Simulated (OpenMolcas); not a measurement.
Single-point calculation of CClO (charge +2)

System: CClO, charge +2, multiplicity 2.
Method: HF/STO-3G, UHF (OpenMolcas 26.06).

The geometry is that of the parent species in another charge or spin state. The geometry comes from this level: GFN2-xTB.

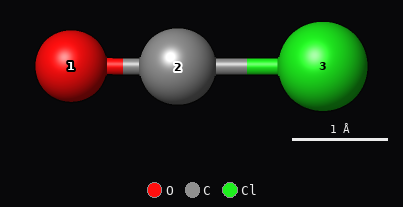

*The structure as given in the input (ball-and-stick view, seen at a tilt; atoms are numbered from 1 in the order of the input).*

Results in brief

```json
{"quantity": "outcome", "value": "converged"}
{"quantity": "total energy", "value": "−564.692759 hartree"}
{"quantity": "basis functions", "value": "19"}
{"quantity": "⟨S²⟩", "value": "1.022"}
{"quantity": "hardware", "value": "1 thread of Arm Neoverse V1, 24 GiB of memory available, shared host"}
{"quantity": "wall time", "value": "2 s"}
{"quantity": "peak memory", "value": "0.37 GiB"}
```

Remarks

Also noted for this run: spin contamination. ⟨S²⟩ is 1.02 against 0.75 for a pure state: the solution is spin-contaminated.

The input
```
&GATEWAY
  BASLIB=$CurrDir
  COORD=geom.xyz
  BASIS=STO-3G
  GROUP=NoSym

&SEWARD

&SCF
  UHF
  CHARGE=2
  SPIN=2
  THRESHOLDS=1e-10 1e-07 1e-07 1e-05
  PRORBITALS=1 1
```

File geom.xyz
```
3

O     -0.677350     1.027910    -0.255880
C     -0.074560     0.109500    -0.028570
Cl     0.751910    -1.137410     0.284450
```

Launched with:
```bash
export MOLCAS_MEM=1860
pymolcas test.input > test.log
```

What the program printed
```
--- Start Module: gateway ---

                                              &GATEWAY

                       available to each process: 1.9 GB of memory, 1 thread

 Basis Set     1 Label: O.STO-3G
 Basis set is read from library:.
 basistype.tbl is not found

 Basis Set     2 Label: C.STO-3G
 Basis set is read from library:.
 basistype.tbl is not found

 Basis Set     3 Label: CL.STO-3G
 Basis set is read from library:.
 basistype.tbl is not found

++    Symmetry information:
      ---------------------

                    Character Table for C1

                             E
                    a        1  x, y, xy, Rz, z, xz, Ry, yz, Rx, I
--

++    Basis set information:
      ----------------------

      Basis set label: O.STO-3G.........

      Electronic valence basis set:
      ------------------
      Associated Effective Charge   8.000000 au
      Associated Actual Charge      8.000000 au
      Nuclear Model: Point charge

      Shell  nPrim  nBasis  Cartesian Spherical Contaminant
         s       6       2        X
         p       3       1        X

      Basis set label: C.STO-3G.........

      Electronic valence basis set:
      ------------------
      Associated Effective Charge   6.000000 au
      Associated Actual Charge      6.000000 au
      Nuclear Model: Point charge

      Shell  nPrim  nBasis  Cartesian Spherical Contaminant
         s       6       2        X
         p       3       1        X

      Basis set label: CL.STO-3G.........

      Electronic valence basis set:
      ------------------
      Associated Effective Charge  17.000000 au
      Associated Actual Charge     17.000000 au
      Nuclear Model: Point charge

      Shell  nPrim  nBasis  Cartesian Spherical Contaminant
         s       9       3        X
         p       6       2        X
--

++    Molecular structure info:
      -------------------------

                    ************************************************
                    **** Cartesian Coordinates / bohr, angstrom ****
                    ************************************************

     Center  Label                x              y              z                     x              y              z
        1      O1              -1.280006       1.942468      -0.483543             -0.677350       1.027910      -0.255880
        2      C2              -0.140898       0.206925      -0.053989             -0.074560       0.109500      -0.028570
        3      CL3              1.420904      -2.149393       0.537533              0.751910      -1.137410       0.284450

                    ***************************************
                    *    InterNuclear Distances / bohr    *
                    ***************************************

               1 O1            2 C2            3 CL3
    1 O1       0.000000
    2 C2       2.119951        0.000000
    3 CL3      5.008078        2.888141        0.000000

                    *******************************************
                    *    InterNuclear Distances / angstrom    *
                    *******************************************

               1 O1            2 C2            3 CL3
    1 O1       0.000000
    2 C2       1.121830        0.000000
    3 CL3      2.650161        1.528339        0.000000

                    **************************************
                    *    Valence Bond Angles / degree    *
                    **************************************
                          Atom centers                 Phi
                      1 O1       2 C2       3 CL3      179.72
--

            Nuclear Potential Energy             85.11498736 au

--- Stop Module: gateway /rc=_RC_ALL_IS_WELL_ ---

--- Start Module: seward ---

                                              &SEWARD

                       available to each process: 1.9 GB of memory, 1 thread

               SEWARD will generate:
                  Multipole Moment integrals up to order  2
                  Kinetic Energy integrals
                  Nuclear Attraction integrals (point charge)
                  One-Electron Hamiltonian integrals
                  Velocity integrals
                  Orbital angular momentum around (  0.4371  -0.6608   0.1654 )
                  Velocity quadrupole around (  0.4371  -0.6608   0.1654 )
                  Two-Electron Repulsion integrals

                   Integrals are discarded if absolute value <: 1.00E-14
                   Integral cutoff threshold is set to       <: 1.00E-16

            Nuclear Potential Energy             85.11498736 au

      Basis set specifications :
      Symmetry species         a
      Basis functions           19

--- Stop Module: seward /rc=_RC_ALL_IS_WELL_ ---

--- Start Module: scf ---

                                                &SCF

                       available to each process: 1.9 GB of memory, 1 thread

++    Input section:
      --------------

      Header of the integral files:

      Cartesian coordinates in angstrom:
      -----------------------------------------------------
      No.  Label        X            Y            Z
      -----------------------------------------------------
       1   O1        -0.67735000   1.02791000  -0.25588000
       2   C2        -0.07456000   0.10950000  -0.02857000
       3   CL3        0.75191000  -1.13741000   0.28445000
      -----------------------------------------------------
      Nuclear repulsion energy =   85.11498736
--

++    Orbital specifications:
      -----------------------

      Symmetry species               1
                                     a
      Frozen orbitals                0
      Start temperature = 0.500
      End temperature   = 0.010
      Temperature Factor= 0.460
      Deleted orbitals               0
      Total number of orbitals      19
      Number of basis functions     19
--

      Molecular charge                           2.000

++    Optimization specifications:
      ----------------------------

      SCF Algorithm: Conventional USCF
      D(i)-D(i-1) density differences are used
      Number of density matrices in core                 5
      Maximum number of NDDO SCF iterations            400
      Maximum number of HF SCF iterations              400
      Threshold for SCF energy change             1.00E-10
      Threshold for density matrix                1.00E-07
      Threshold for Fock matrix                   1.00E-07
      Threshold for linear dependence             1.00E-09
      Threshold at which DIIS is turned on        1.50E-01
      Maximum depth in the DIIS procedure                5
      Maximum depth in the BFGS Hessian update          30
      Threshold at which QNR/C2DIIS is turned on  7.50E-02
      Threshold for Norm(delta) (QNR/C2DIIS)      1.00E-05
      All orbitals punched on: UHFORB
--

      Input vectors read from INPORB
      Orbital file label: *Guess orbitals

++ Convergence information
                               UHF SCF        iterations: Energy and convergence statistics

Iter     Tot. SCF        One-elec.       Two-elec.     Energy      Max Dij or  Max Fij      DNorm      TNorm      AccCon     Time
         Energy          Energy          Energy        Change      Delta Norm                                                in Sec.
   1  -560.713266798  -922.791134918   276.962880761   0.00E+00    1.19E-01*   5.58E-01*    9.73E+00   8.75E+01   None         0.
   2  -563.161067916  -925.028676149   276.752620874  -2.45E+00*   4.55E-01*   3.33E-01*    5.85E+00   8.79E+01   EDIIS        0.
   3  -563.715557448  -922.309096014   273.478551208  -5.54E-01*   4.70E-01*   3.02E-01*    2.94E+00   8.68E+01   EDIIS        0.
   4  -563.900221000  -925.143847168   276.128638810  -1.85E-01*   2.07E-01*   1.90E-01*    2.69E+00   8.79E+01   EDIIS        0.
   5  -564.552910578  -923.456733287   273.788835351  -6.53E-01*   3.54E-01*   1.46E-01*    1.63E+00   8.71E+01   EDIIS        0.
   6  -564.615147561  -923.793907997   274.063773077  -6.22E-02*   2.25E-01*   1.08E-01*    1.16E+00   8.74E+01   EDIIS        0.
   7  -564.662748197  -923.588042698   273.810307142  -4.76E-02*   1.77E-01*   7.93E-02*    6.77E-01   8.72E+01   EDIIS        0.
   8  -564.677989983  -923.651847853   273.858870511  -1.52E-02*   9.46E-02*   3.65E-02*    3.65E-01   8.73E+01   EDIIS        0.
   9  -564.683191781  -923.619803679   273.821624539  -5.20E-03*   9.43E-02*   4.07E-02*    2.65E-01   8.72E+01   EDIIS        0.

       Fermi aufbau procedure completed!
      nOcc(alpha)=   15
      nOcc(beta) =   14

  10  -564.686064749  -923.638589715   273.837537607  -2.87E-03*   3.98E-02*   1.42E-02*    1.82E-01   8.73E+01   c2DIIS       0.
  11  -564.688123370  -923.632037819   273.828927091  -2.06E-03*   5.40E-02*   1.55E-02*    7.83E-02   8.73E+01   QNRc2DIIS    0.
  12  -564.689257197  -923.634096392   273.829851836  -1.13E-03*   4.24E-01*   1.12E-02*    6.88E-02   8.73E+01   QNRc2DIIS    0.
  13  -564.690872921  -923.646557508   273.840697228  -1.62E-03*   1.88E-01*   1.44E-02*    5.62E-01   8.73E+01   QNRc2DIIS    0.
  14  -564.692272169  -923.643715806   273.836456278  -1.40E-03*   7.92E-03*   4.65E-03*    2.55E-01   8.73E+01   QNRc2DIIS    0.
  15  -564.692325027  -923.644279771   273.836967385  -5.29E-05*   1.78E-02*   4.36E-03*    1.12E-02   8.73E+01   QNRc2DIIS    0.
  16  -564.692426762  -923.644782784   273.837368663  -1.02E-04*   5.47E-02*   4.28E-03*    2.67E-02   8.73E+01   QNRc2DIIS    0.
  17  -564.692641827  -923.647829165   273.840199979  -2.15E-04*   5.42E-02*   3.44E-03*    8.02E-02   8.73E+01   QNRc2DIIS    0.
  18  -564.692742965  -923.649751848   273.842021524  -1.01E-04*   1.53E-02*   1.17E-03*    7.85E-02   8.73E+01   QNRc2DIIS    0.
  19  -564.692758077  -923.648833841   273.841088405  -1.51E-05*   4.89E-03*   2.05E-04*    2.23E-02   8.73E+01   QNRc2DIIS    0.
  20  -564.692758831  -923.648529415   273.840783225  -7.54E-07*   7.30E-04*   1.35E-04*    7.21E-03   8.73E+01   QNRc2DIIS    0.
  21  -564.692758919  -923.648577544   273.840831265  -8.84E-08*   4.54E-04*   5.24E-05*    1.21E-03   8.73E+01   QNRc2DIIS    0.
  22  -564.692758938  -923.648522518   273.840776221  -1.82E-08*   1.77E-04*   1.82E-05*    6.61E-04   8.73E+01   QNRc2DIIS    0.
  23  -564.692758941  -923.648533455   273.840787155  -3.51E-09*   8.12E-05*   6.48E-06*    2.84E-04   8.73E+01   QNRc2DIIS    0.
  24  -564.692758942  -923.648523091   273.840776790  -6.08E-10*   1.32E-05*   2.13E-06*    1.44E-04   8.73E+01   QNRc2DIIS    0.
  25  -564.692758942  -923.648521160   273.840774860  -4.12E-11    8.41E-06    8.99E-07*    2.60E-05   8.73E+01   QNRc2DIIS    0.
  26  -564.692758942  -923.648519498   273.840773198  -7.05E-12    9.03E-07    2.28E-07*    1.61E-05   8.73E+01   QNRc2DIIS    0.
  27  -564.692758942  -923.648519663   273.840773363  -5.68E-13    1.51E-07    5.52E-08     2.52E-06   8.73E+01   QNRc2DIIS    0.

       Convergence after  27 Iterations
--

 *****************************************************************************************************************************
 *                                             SCF/KS-DFT Program, Final results                                             *
 *                                                       Final Results                                                       *
 *****************************************************************************************************************************

::    Total SCF energy                               -564.6927589418
      One-electron energy                            -923.6485196632
      Two-electron energy                             273.8407733626
      Nuclear repulsion energy                         85.1149873587
      Kinetic energy (interpolated)                   551.9975038542
      Virial theorem                                    1.0229987545
      Total spin, S(S+1)                                1.0217394537
      Total spin, S                                     0.6277142607
      Max non-diagonal density matrix element           0.0000000663
      Max non-diagonal Fock matrix element              0.0000000167

      All orbitals with orbital energies smaller than  E(LUMO)+0.5 are printed

++    Molecular orbitals:
      -------------------

      Title: UHF orbitals (alpha)

      Molecular orbitals for symmetry species 1: a

          Orbital            1         2         3         4         5         6         7         8         9        10
          Energy         -104.8461  -21.3957  -12.0564  -11.4691   -8.9223   -8.9119   -8.9006   -2.2796   -1.9680   -1.4489
          Occ. No.          1.0000    1.0000    1.0000    1.0000    1.0000    1.0000    1.0000    1.0000    1.0000    1.0000

          Orbital           11        12        13        14        15        16        17        18
          Energy           -1.4022   -1.3903   -1.3723   -1.2869   -1.2296   -0.4621   -0.4610   -0.3934
          Occ. No.          1.0000    1.0000    1.0000    1.0000    1.0000    0.0000    0.0000    0.0000

--

      All orbitals with orbital energies smaller than  E(LUMO)+0.5 are printed

++    Molecular orbitals:
      -------------------

      Title: UHF orbitals (beta)

      Molecular orbitals for symmetry species 1: a

          Orbital            1         2         3         4         5         6         7         8         9        10
          Energy         -104.8389  -21.3701  -12.0781  -11.4591   -8.9047   -8.8970   -8.8857   -2.1882   -1.9115   -1.4171
          Occ. No.          1.0000    1.0000    1.0000    1.0000    1.0000    1.0000    1.0000    1.0000    1.0000    1.0000

          Orbital           11        12        13        14        15        16        17        18
          Energy           -1.3440   -1.3391   -1.2879   -1.1656   -0.7463   -0.4704   -0.4112   -0.3952
          Occ. No.          1.0000    1.0000    1.0000    1.0000    0.0000    0.0000    0.0000    0.0000

--

++    Molecular charges:
      ------------------

      Mulliken charges per centre and basis function type
      ---------------------------------------------------

                            O1                      C2                      CL3
                     alpha        beta       alpha        beta       alpha        beta
      1s           1.9581      1.9232      1.3927      1.5137      2.9832      2.9662
      2px          0.7778      0.5095      0.2934      0.5289      1.8311      1.6163
      2pz          0.8118      0.2864      0.2390      0.6460      1.9352      1.2873
      2py          0.7453      0.6322      0.3488      0.4711      1.6836      1.6192
      Total        4.2929      3.3513      2.2739      3.1597      8.4332      7.4890
      Total              7.6442                  5.4336                 15.9222

      Charge            0.3558                  0.5664                  1.0778

      Total electronic charge=   29.000000

      Total            charge=    2.000000
--

++    Molecular orbitals:
      -------------------

      Title: Natural orbitals

      Molecular orbitals for symmetry species 1: a

          Orbital            1         2         3         4         5         6         7         8         9        10
          Energy         -104.8425  -21.3789  -12.0645  -11.4640   -8.9040   -8.9083   -8.8988   -1.6777   -1.4850   -1.2444
          Occ. No.          2.0000    2.0000    2.0000    2.0000    2.0000    2.0000    2.0000    2.0000    2.0000    2.0000

          Orbital           11        12        13        14        15        16        17        18        19
          Energy           -2.0299   -1.7819   -1.2990   -1.2951   -1.0136   -0.4816   -0.4780   -0.3930    0.3196
          Occ. No.          1.9992    1.9960    1.9708    1.8918    1.0000    0.1082    0.0292    0.0040    0.0008

--

++    Molecular properties:
      ---------------------

      Charge (e):
                      =    2.0000
      Dipole Moment (debye):
      Origin of the operator (angstrom)=    0.2313   -0.3497    0.0875
                   X= -5.2909E-02               Y=  6.9093E-02               Z= -2.1227E-02           Total=  8.9575E-02
      Center of Charge (angstrom)
                     X=    0.05232144               Y=   -0.08023330               Z=    0.01967308
      Quadrupole Moment (debye*angstrom):
      Origin of the operator (angstrom)=    0.2313   -0.3497    0.0875
                  XX= -1.5485E+01              XY= -4.1382E+00              XZ=  4.2330E-01              YY= -1.2236E+01
                  YZ= -1.7200E+00              ZZ= -1.7059E+01
      In traceless form (debye*angstrom)
                  XX= -8.3718E-01              XY= -6.2074E+00              XZ=  6.3494E-01              YY=  4.0357E+00
                  YZ= -2.5801E+00              ZZ= -3.1986E+00
--

--- Stop Module: scf /rc=_RC_ALL_IS_WELL_ ---

.##################.
.# Happy landing! #.
.##################.

    Timing: Wall=1.79 User=1.37 System=0.41
```

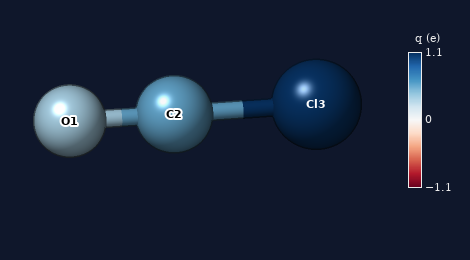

*Mulliken charges, as the colour of each atom (ball-and-stick view, seen at a tilt; atoms are numbered from 1 in the order of the input).*

By element: O +0.36, C +0.57 and Cl +1.08 e.
